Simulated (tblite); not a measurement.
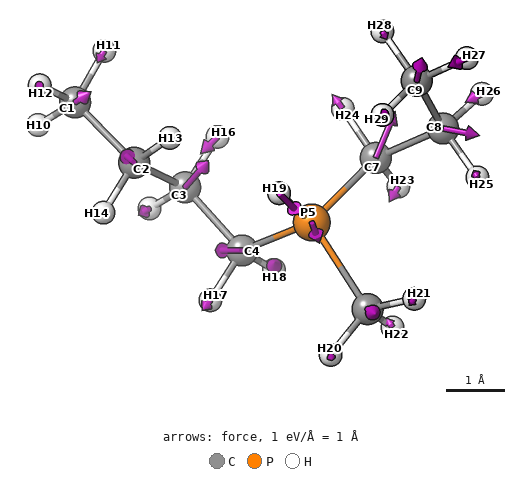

Starting geometry of C₈H₂₀P (charge +1) with the computed forces as purple arrows. The picture is a ball-and-stick view, seen at a tilt.

All numbers below come from GFN2-xTB geometry optimisation, gas phase in tblite. 

Q: What follows when this structure is relaxed?

A: It isn't relaxed: the largest force vector, on a C atom, is 0.93 eV/Å. The final displacements have little in common with the starting forces (cosine between the two patterns 0.10). Over 155 geometry steps the energy falls by 27.0 kJ/mol. The largest move after the best rigid fit is that of an H atom, 0.66 Å. By element the largest moves are H 0.66 Å, C 0.35 Å, P 0.11 Å. Near-neighbour distances that change, for instance: H–P 1.415 → 1.375 Å, C–P 1.794 → 1.816 Å, C–H 1.107 → 1.092 Å, C–H 1.079 → 1.091 Å. Bond angles that change, for instance: C–P–H 114.2° → 107.0°, C–P–C 104.3° → 111.0°, C–P–C 104.7° → 111.2°. Cost: 2 s on 1 thread of AMD EPYC 7R43 64-Core Processor, with other jobs on the host.
